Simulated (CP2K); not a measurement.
# CH6O2Si2 (SMILES O=C[SiH2]O[SiH3]): a chain of runs

Aim: a geometry optimisation (PM6), then a structure relaxation (PM6), then a geometry optimisation (PM6), then a geometry optimisation (PM6), then a structure relaxation (PM6), then a geometry optimisation (PM6) of CH6O2Si2. 

Program for the calculation: CP2K 2026.2.

3 further runs of the same task are left out: 3 set aside as unsound or not needed.

### 1 The structure to begin with

CH6O2Si2 has 11 atoms, charge 0, and is taken as a singlet. SMILES: `O=C[SiH2]O[SiH3]`. One bond was lengthened or shortened from a relaxed shape. The run starts from this shape.

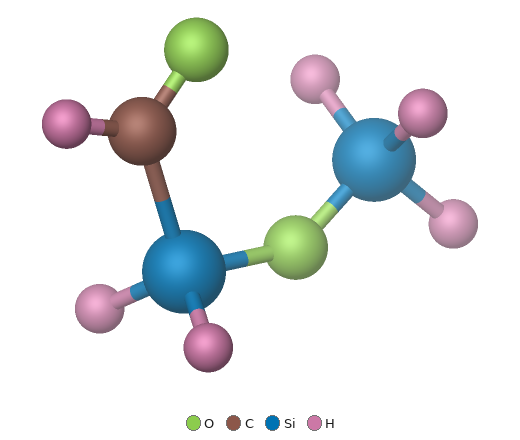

Viewed from a chosen angle; oxygen green, carbon brown, silicon blue, hydrogen pink.

### 2 A structure relaxation at PM6 (held atoms (5, 4), held value 1.4801 angstrom, restraint k 0.5 a.u.) (run 1)

calc.inp

```
&GLOBAL
    PROJECT calc
    RUN_TYPE GEO_OPT
    PRINT_LEVEL LOW
&END GLOBAL
&MOTION
    &GEO_OPT
        OPTIMIZER BFGS
        MAX_ITER 100
        MAX_FORCE 0.001
        RMS_FORCE 6.7E-04
    &END GEO_OPT
    &CONSTRAINT
        &COLLECTIVE
            COLVAR 1
            INTERMOLECULAR T
            TARGET [angstrom] 1.4801
            &RESTRAINT
                K 0.5
            &END RESTRAINT
        &END COLLECTIVE
    &END CONSTRAINT
    &PRINT
        &TRAJECTORY
            &EACH
                GEO_OPT 1
            &END EACH
        &END TRAJECTORY
        &FORCES ON
            &EACH
                GEO_OPT 1
            &END EACH
        &END FORCES
        &RESTART OFF
        &END RESTART
        &RESTART_HISTORY OFF
        &END RESTART_HISTORY
    &END PRINT
&END MOTION
&FORCE_EVAL
    METHOD Quickstep
    &DFT
        CHARGE 0
        MULTIPLICITY 1
        &QS
            METHOD PM6
            EPS_DEFAULT 1.0E-10
            &SE
                &COULOMB
                    CUTOFF [angstrom] 50
                    RC_RANGE [angstrom] 0
                &END COULOMB
                &EXCHANGE
                    CUTOFF [angstrom] 50
                    RC_RANGE [angstrom] 0
                &END EXCHANGE
            &END SE
        &END QS
        &POISSON
            PERIODIC NONE
            POISSON_SOLVER ANALYTIC
        &END POISSON
        &SCF
            SCF_GUESS ATOMIC
            EPS_SCF 1.0E-07
            MAX_SCF 100
            ADDED_MOS 8
            &DIAGONALIZATION
                ALGORITHM STANDARD
            &END DIAGONALIZATION
            &MIXING
                METHOD DIRECT_P_MIXING
                ALPHA 0.4
            &END MIXING
        &END SCF
        &PRINT
            &MOMENTS
                PERIODIC F
                REFERENCE COM
                MAX_MOMENT 1
            &END MOMENTS
            &MULLIKEN OFF
            &END MULLIKEN
            &HIRSHFELD OFF
            &END HIRSHFELD
        &END PRINT
    &END DFT
    &SUBSYS
        &CELL
            ABC [angstrom] 13.7 14.3 15.9
            PERIODIC NONE
        &END CELL
        &COORD
            UNIT bohr
            O     -1.5302379     2.3838366     2.4964832
            C     -0.5191966     0.4888759     3.2606506
            Si     0.9866884    -1.8846768     0.9670522
            O      0.5390311    -0.6829621    -1.7828205
            Si    -0.5962653     1.4794477    -3.1459783
            H     -0.4697236     0.1302248     5.3283700
            H      3.6972737    -2.0244409     1.4481954
            H     -0.3640123    -4.2828526     1.1244475
            H      0.0245475     0.8148877    -5.7554633
            H     -3.3097797     1.4708305    -2.6759845
            H      0.6584940     3.7890710    -2.3253836
        &END COORD
        &TOPOLOGY
            &CENTER_COORDINATES
            &END CENTER_COORDINATES
        &END TOPOLOGY
        &COLVAR
            &DISTANCE
                ATOMS 5 4
            &END DISTANCE
        &END COLVAR
    &END SUBSYS
&END FORCE_EVAL
```

Command:

```
OMP_NUM_THREADS=1 cp2k.psmp -i calc.inp -o calc.out
```

Standard output:

```text
CP2K| version string:                                       CP2K version 2026.2
[...]
 GLOBAL| Method name                                                        CP2K
[...]
 GLOBAL| Run type                                                        GEO_OPT
[...]
                             - Atoms:                                         11
[...]
                             - Spherical basis functions:                     36
[...]
 Number of electrons:                                                         30
[...]
     1 P_Mix/Diag. 0.40E+00    0.0     0.76350281       -27.2045938527 -2.72E+01
[...]
  *** SCF run converged in    24 steps ***
[...]
 ENERGY| Total FORCE_EVAL ( QS ) energy [hartree]            -34.307570171096252
[...]
 OPT| Step number                                                              0
[...]
 OPT| Total energy [hartree]                                      -34.3075701711
[...]
 OPT| Step number                                                             25
[...]
 OPT| Total energy [hartree]                                      -34.3324908373
[...]
 OPT| Step number                                                             26
[...]
 OPT| Total energy [hartree]                                      -34.3324913805
[...]
 ***                    GEOMETRY OPTIMIZATION COMPLETED                      ***
[...]
     9 DIIS/Diag.  0.65E-07    0.0     0.00000003       -34.3353284091 -7.82E-14
  *** SCF run converged in     9 steps ***
  Core-core repulsion energy [eV]:                           1820.61848437075400
  Core Hamiltonian energy [eV]:                             -1515.82281086069361
  Two-electron integral energy [eV]:                        -2478.21494938123760
  Electronic energy [eV]:                                   -2754.93028555131241
  Total energy [eV]:                                         -934.31180118055818
  Atomic reference energy [eV]:                               929.32684319852251
  Heat of formation [kcal/mol]:                              -114.95587109267277
[...]
 SE_DIPOLE| Moment [Debye]         -1.71039329       3.03838759      -0.08623626
 SE_DIPOLE| Derivative [a.u.]       0.00000000       0.00000000       0.00000000
 ENERGY| Total FORCE_EVAL ( QS ) energy [hartree]            -34.332491380501004
[...]
```

Run time: 1.9 s. Hardware: 1 thread of Arm Neoverse N1, shared host; peak memory 0.14 GiB.

Steps, from the record of the run:

```tsv
step	energy from the first frame kept (eV)
1	0.0000
3	-0.1588
5	-0.2028
7	-0.2881
9	-0.3426
11	-0.3609
13	-0.3728
15	-0.3823
17	-0.3863
19	-0.3865
21	-0.3868
23	-0.3869
25	-0.3870
27	-0.3870
```

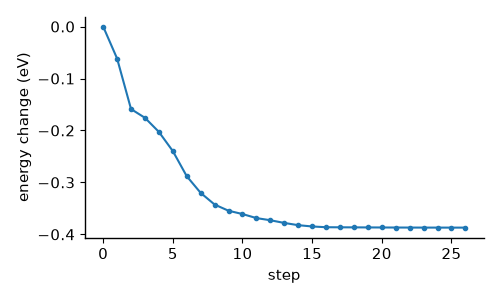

Energy along the run.

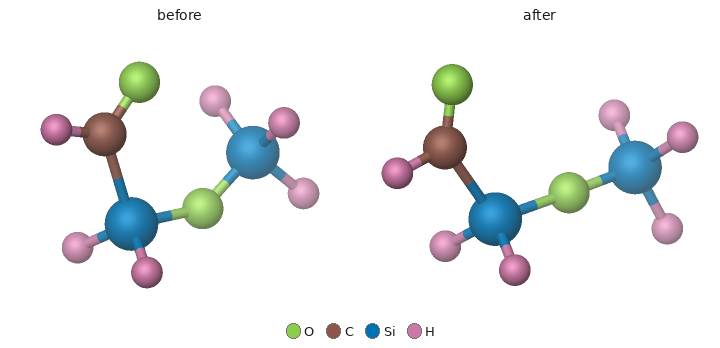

Before and after, at one scale.

After the run. Bond lengths: O1–C2 1.213 Å, C2–Si3 1.908 Å, Si3–O4 1.693 Å, O4–Si5 1.520 Å, C2–H6 1.135 Å, Si3–H7 1.459 Å, Si3–H8 1.459 Å, Si5–H9 1.462 Å, Si5–H10 1.461 Å, Si5–H11 1.461 Å. Some angles: O1–C2–Si3 135.6°, C2–Si3–O4 116.0°, Si3–O4–Si5 178.8°, O1–C2–H6 117.0°, Si3–C2–H6 107.4°, C2–Si3–H7 104.9°, C2–Si3–H8 104.9°, O4–Si3–H7 108.7°, O4–Si3–H8 108.7°, O4–Si5–H9 107.5°.

### 3 A geometry optimisation at PM6 (held atoms (5, 4), held value 1.5624 angstrom, restraint k 0.5 a.u.) (run 2)

molecule.inp

```
&GLOBAL
 PROJECT_NAME molecule
 RUN_TYPE GEO_OPT
 PRINT_LEVEL LOW
&END GLOBAL

&MOTION
 &GEO_OPT
  OPTIMIZER BFGS
  MAX_ITER 100
  MAX_FORCE 0.001
  RMS_FORCE 6.7E-04
 &END GEO_OPT
 &CONSTRAINT
  &COLLECTIVE
   COLVAR 1
   INTERMOLECULAR T
   TARGET [angstrom] 1.5624
   &RESTRAINT
    K 0.5
   &END RESTRAINT
  &END COLLECTIVE
 &END CONSTRAINT
 &PRINT
  &TRAJECTORY
   &EACH
    GEO_OPT 1
   &END EACH
  &END TRAJECTORY
  &FORCES ON
   &EACH
    GEO_OPT 1
   &END EACH
  &END FORCES
  &RESTART OFF
  &END RESTART
  &RESTART_HISTORY OFF
  &END RESTART_HISTORY
 &END PRINT
&END MOTION

&FORCE_EVAL
 METHOD Quickstep
 &DFT
  ! Quickstep
  &QS
   METHOD PM6
   EPS_DEFAULT 1.0E-10
   &SE
    &COULOMB
     CUTOFF [angstrom] 50
     RC_RANGE [angstrom] 0
    &END COULOMB
    &EXCHANGE
     CUTOFF [angstrom] 50
     RC_RANGE [angstrom] 0
    &END EXCHANGE
   &END SE
  &END QS
  ! isolated system
  &POISSON
   PERIODIC NONE
   POISSON_SOLVER ANALYTIC
  &END POISSON
  &SCF
   SCF_GUESS ATOMIC
   EPS_SCF 1.0E-07
   MAX_SCF 100
   ADDED_MOS 8
   &DIAGONALIZATION
    ALGORITHM STANDARD
   &END DIAGONALIZATION
   &MIXING
    METHOD DIRECT_P_MIXING
    ALPHA 0.4
   &END MIXING
  &END SCF
  ! extra output
  &PRINT
   &MOMENTS
    PERIODIC F
    REFERENCE COM
    MAX_MOMENT 1
   &END MOMENTS
   &MULLIKEN OFF
   &END MULLIKEN
   &HIRSHFELD OFF
   &END HIRSHFELD
  &END PRINT
 &END DFT
 ! atoms, cell and kinds
 &SUBSYS
  &CELL
   ABC 13.7 14.3 15.9
   PERIODIC NONE
  &END CELL
  &COORD
   UNIT bohr
   O     -1.4671097     2.2635971     2.5722820
   C     -0.4560684     0.3686364     3.3364494
   Si     1.0498166    -2.0049163     1.0428510
   O      0.6021593    -0.8032016    -1.7070217
   Si    -0.5962653     1.4794477    -3.1459783
   H     -0.4065954     0.0099853     5.4041689
   H      3.7604019    -2.1446804     1.5239942
   H     -0.3008841    -4.4030921     1.2002463
   H      0.0245475     0.8148877    -5.7554633
   H     -3.3097797     1.4708305    -2.6759845
   H      0.6584940     3.7890710    -2.3253836
  &END COORD
  &TOPOLOGY
   &CENTER_COORDINATES
   &END CENTER_COORDINATES
  &END TOPOLOGY
  &COLVAR
   &DISTANCE
    ATOMS 5 4
   &END DISTANCE
  &END COLVAR
 &END SUBSYS
&END FORCE_EVAL
```

Command:

```
OMP_NUM_THREADS=1 cp2k.psmp -i molecule.inp -o molecule.out
```

Standard output:

```text
CP2K| version string:                                       CP2K version 2026.2
[...]
 GLOBAL| Method name                                                        CP2K
[...]
 GLOBAL| Run type                                                        GEO_OPT
[...]
                             - Atoms:                                         11
[...]
                             - Spherical basis functions:                     36
[...]
 Number of electrons:                                                         30
[...]
     1 P_Mix/Diag. 0.40E+00    0.0     0.76425368       -27.3073693819 -2.73E+01
[...]
  *** SCF run converged in    24 steps ***
[...]
 ENERGY| Total FORCE_EVAL ( QS ) energy [hartree]            -34.323699244773472
[...]
 OPT| Step number                                                              0
[...]
 OPT| Total energy [hartree]                                      -34.3236992448
[...]
 OPT| Step number                                                             20
[...]
 OPT| Total energy [hartree]                                      -34.3418576257
[...]
 OPT| Step number                                                             21
[...]
 OPT| Total energy [hartree]                                      -34.3418591850
[...]
 ***                    GEOMETRY OPTIMIZATION COMPLETED                      ***
[...]
    13 DIIS/Diag.  0.55E-07    0.0     0.00000008       -34.3428611447 -2.13E-14
  *** SCF run converged in    13 steps ***
  Core-core repulsion energy [eV]:                           1815.88026838498172
  Core Hamiltonian energy [eV]:                             -1516.33559080249438
  Two-electron integral energy [eV]:                        -2468.12290984736228
  Electronic energy [eV]:                                   -2750.39704572617575
  Total energy [eV]:                                         -934.51677734119392
  Atomic reference energy [eV]:                               929.32684319852251
  Heat of formation [kcal/mol]:                              -119.68273402392066
[...]
 SE_DIPOLE| Moment [Debye]         -1.56957339       2.70022153       0.58453508
 SE_DIPOLE| Derivative [a.u.]       0.00000000       0.00000000       0.00000000
 ENERGY| Total FORCE_EVAL ( QS ) energy [hartree]            -34.341859184955773
[...]
```

It took 1.7 s on 1 thread of Arm Neoverse N1, shared host; peak memory 0.14 GiB.

The path in brief:

```tsv
step	energy from the first frame kept (eV)
1	0.0000
2	-0.0519
3	-0.1256
4	-0.1444
5	-0.1661
6	-0.1909
7	-0.2286
8	-0.2593
9	-0.2816
10	-0.2965
11	-0.3001
12	-0.3065
13	-0.3181
14	-0.3250
15	-0.3297
16	-0.3337
17	-0.3361
18	-0.3369
19	-0.3371
20	-0.3371
21	-0.3372
22	-0.3372
```

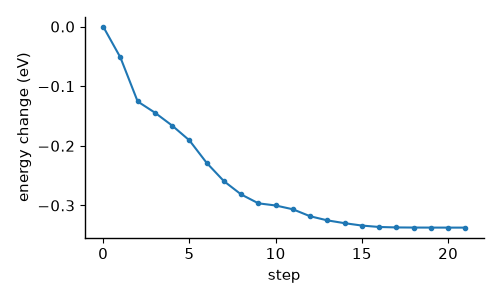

Energy along the run.

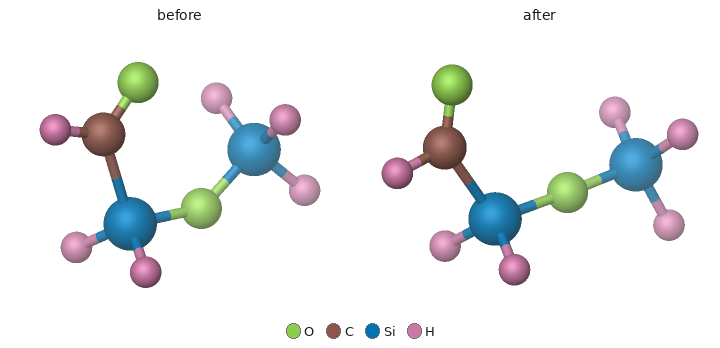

Before and after, at one scale.

After the run. Bond lengths: O1–C2 1.214 Å, C2–Si3 1.908 Å, Si3–O4 1.670 Å, O4–Si5 1.586 Å, C2–H6 1.135 Å, Si3–H7 1.458 Å, Si3–H8 1.458 Å, Si5–H9 1.462 Å, Si5–H10 1.462 Å, Si5–H11 1.462 Å. Some angles: O1–C2–Si3 135.5°, C2–Si3–O4 115.8°, Si3–O4–Si5 177.9°, O1–C2–H6 117.0°, Si3–C2–H6 107.5°, C2–Si3–H7 104.7°, C2–Si3–H8 104.7°, O4–Si3–H7 109.0°, O4–Si3–H8 109.1°, O4–Si5–H9 107.3°.

### 4 A structure relaxation at PM6 (held atoms (5, 4), held value 1.6446 angstrom, restraint k 0.5 a.u.) (run 3)

run.inp

```
&GLOBAL
  PROJECT run
  RUN_TYPE GEO_OPT
  PRINT_LEVEL LOW
&END GLOBAL
&FORCE_EVAL
  METHOD QUICKSTEP
  &DFT
    CHARGE 0
    MULTIPLICITY 1
    # Quickstep
    &QS
      METHOD PM6
      EPS_DEFAULT 1.0E-10
      &SE
        &COULOMB
          CUTOFF [angstrom] 50
          RC_RANGE [angstrom] 0
        &END COULOMB
        &EXCHANGE
          CUTOFF [angstrom] 50
          RC_RANGE [angstrom] 0
        &END EXCHANGE
      &END SE
    &END QS
    &POISSON
      PERIODIC NONE
      POISSON_SOLVER ANALYTIC
    &END POISSON
    &SCF
      SCF_GUESS ATOMIC
      EPS_SCF 1.0E-07
      MAX_SCF 100
      ADDED_MOS 8
      &DIAGONALIZATION
        ALGORITHM STANDARD
      &END DIAGONALIZATION
      &MIXING
        METHOD DIRECT_P_MIXING
        ALPHA 0.4
      &END MIXING
    &END SCF
    &PRINT
      &MOMENTS
        PERIODIC F
        REFERENCE COM
        MAX_MOMENT 1
      &END MOMENTS
      &MULLIKEN OFF
      &END MULLIKEN
      &HIRSHFELD OFF
      &END HIRSHFELD
    &END PRINT
  &END DFT
  # atoms, cell and kinds
  &SUBSYS
    # vacuum box
    &CELL
      ABC [angstrom] 13.8 14.4 15.9
      PERIODIC NONE
    &END CELL
    &COORD
      UNIT bohr
      O     -1.4040590     2.1435031     2.6479863
      C     -0.3930177     0.2485424     3.4121537
      Si     1.1128673    -2.1250103     1.1185553
      O      0.6652101    -0.9232956    -1.6313174
      Si    -0.5962653     1.4794477    -3.1459783
      H     -0.3435447    -0.1101087     5.4798732
      H      3.8234526    -2.2647744     1.5996985
      H     -0.2378334    -4.5231861     1.2759506
      H      0.0245475     0.8148877    -5.7554633
      H     -3.3097797     1.4708305    -2.6759845
      H      0.6584940     3.7890710    -2.3253836
    &END COORD
    &TOPOLOGY
      &CENTER_COORDINATES
      &END CENTER_COORDINATES
    &END TOPOLOGY
    &COLVAR
      &DISTANCE
        ATOMS 5 4
      &END DISTANCE
    &END COLVAR
  &END SUBSYS
&END FORCE_EVAL
# ionic moves
&MOTION
  &GEO_OPT
    OPTIMIZER BFGS
    MAX_ITER 100
    MAX_FORCE 0.001
    RMS_FORCE 6.7E-04
  &END GEO_OPT
  &CONSTRAINT
    &COLLECTIVE
      COLVAR 1
      INTERMOLECULAR T
      TARGET [angstrom] 1.6446
      &RESTRAINT
        K 0.5
      &END RESTRAINT
    &END COLLECTIVE
  &END CONSTRAINT
  &PRINT
    &TRAJECTORY
      &EACH
        GEO_OPT 1
      &END EACH
    &END TRAJECTORY
    &FORCES ON
      &EACH
        GEO_OPT 1
      &END EACH
    &END FORCES
    &RESTART OFF
    &END RESTART
    &RESTART_HISTORY OFF
    &END RESTART_HISTORY
  &END PRINT
&END MOTION
```

Command:

```
OMP_NUM_THREADS=1 cp2k.psmp run.inp > run.out
```

Standard output:

```text
CP2K| version string:                                       CP2K version 2026.2
[...]
 GLOBAL| Method name                                                        CP2K
[...]
 GLOBAL| Run type                                                        GEO_OPT
[...]
                             - Atoms:                                         11
[...]
                             - Spherical basis functions:                     36
[...]
 Number of electrons:                                                         30
[...]
     1 P_Mix/Diag. 0.40E+00    0.0     0.76493272       -27.3916378993 -2.74E+01
[...]
  *** SCF run converged in    19 steps ***
[...]
 ENERGY| Total FORCE_EVAL ( QS ) energy [hartree]            -34.332848854681124
[...]
 OPT| Step number                                                              0
[...]
 OPT| Total energy [hartree]                                      -34.3328488547
[...]
 OPT| Step number                                                             23
[...]
 OPT| Total energy [hartree]                                      -34.3463789274
[...]
 OPT| Step number                                                             24
[...]
 OPT| Total energy [hartree]                                      -34.3463792485
[...]
 ***                    GEOMETRY OPTIMIZATION COMPLETED                      ***
[...]
     9 DIIS/Diag.  0.47E-07    0.0     0.00000009       -34.3464721029 -1.28E-13
  *** SCF run converged in     9 steps ***
  Core-core repulsion energy [eV]:                           1809.51186014411041
  Core Hamiltonian energy [eV]:                             -1516.72755058560779
  Two-electron integral energy [eV]:                        -2454.79869213792927
  Electronic energy [eV]:                                   -2744.12689665457219
  Total energy [eV]:                                         -934.61503651046189
  Atomic reference energy [eV]:                               929.32684319852251
  Heat of formation [kcal/mol]:                              -121.94864447627569
[...]
 SE_DIPOLE| Moment [Debye]         -1.41102553       2.32680112       1.26945222
 SE_DIPOLE| Derivative [a.u.]       0.00000000       0.00000000       0.00000000
 ENERGY| Total FORCE_EVAL ( QS ) energy [hartree]            -34.346379248519646
[...]
```

It took 1.7 s on 1 thread of Arm Neoverse N1, shared host; peak memory 0.14 GiB.

Step by step:

```tsv
step	energy from the first frame kept (eV)
1	0.0000
2	-0.0404
3	-0.0855
4	-0.1083
5	-0.1246
6	-0.1459
7	-0.1755
8	-0.2028
9	-0.2215
10	-0.2334
11	-0.2453
12	-0.2560
13	-0.2649
14	-0.2716
15	-0.2772
16	-0.2786
17	-0.2813
18	-0.2820
19	-0.2823
20	-0.2824
21	-0.2825
22	-0.2825
23	-0.2825
24	-0.2825
25	-0.2825
```

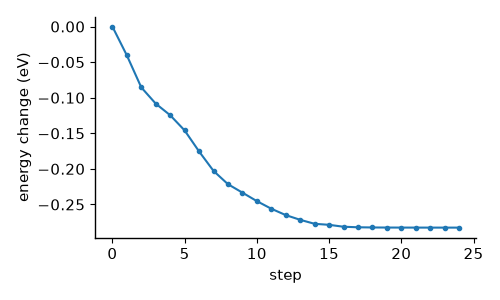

Energy along the run.

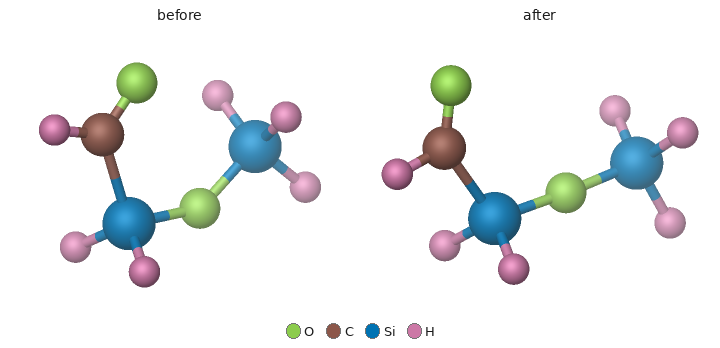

Before and after, at one scale.

After the run. Bond lengths: O1–C2 1.214 Å, C2–Si3 1.907 Å, Si3–O4 1.649 Å, O4–Si5 1.652 Å, C2–H6 1.135 Å, Si3–H7 1.457 Å, Si3–H8 1.457 Å, Si5–H9 1.464 Å, Si5–H10 1.464 Å, Si5–H11 1.464 Å. Some angles: O1–C2–Si3 135.8°, C2–Si3–O4 116.2°, Si3–O4–Si5 177.2°, O1–C2–H6 117.0°, Si3–C2–H6 107.2°, C2–Si3–H7 104.3°, C2–Si3–H8 104.4°, O4–Si3–H7 109.2°, O4–Si3–H8 109.3°, O4–Si5–H9 107.1°.

[end of part 1 of 2]
